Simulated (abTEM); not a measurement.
# MgCo₃C seen along [001] in a scanning transmission electron microscope

MgCo₃C in the cubic space group Pm3̄m, with a = 3.784 Å. Multislice simulation (abTEM) with 200 keV electrons focused to a probe of 21 mrad half-angle, through 15 Å of crystal along [001], with the atoms at rest. The potential is that of free atoms plus the change by bonding from a PBE density from GPAW (a 550 eV cutoff and 6 × 6 × 6 k-points). The annular bright-field detector collects from 10 to 21 mrad. Symbols in the lower left quarter mark the atom columns.

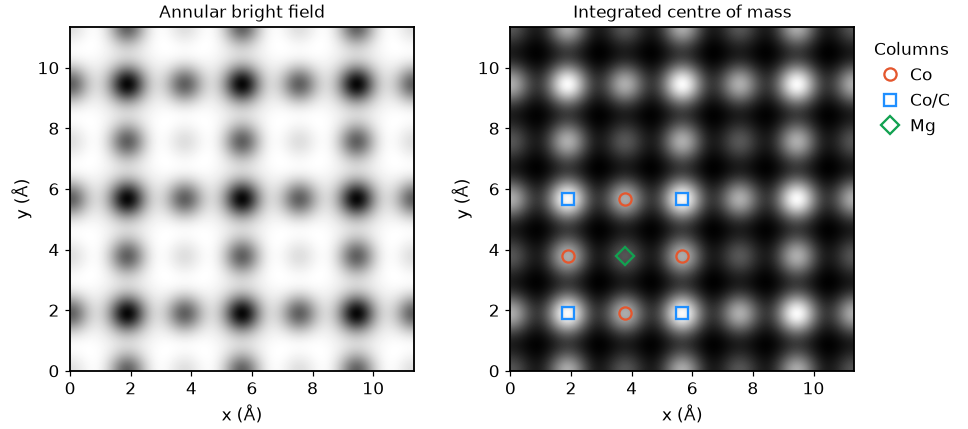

In the annular bright field atoms are dark: the Co/C column lies about 20 % under the open gap, Co about 12 % and Mg about 2 %. The integrated centre-of-mass signal is built from the deflection of the beam and is bright on the atoms; here the Co/C column is the brightest and Mg the faintest of the columns. In the length of one repeat the Co/C column holds two atoms and the Co column one.

Whether MgCo₃C takes this structure at room conditions isn't tested here.

Run time: 4.3 s on 1 thread of Intel Xeon Platinum 8581C at 2.30GHz (Emerald Rapids), shared host (abTEM, STEM image, MgCo3C).
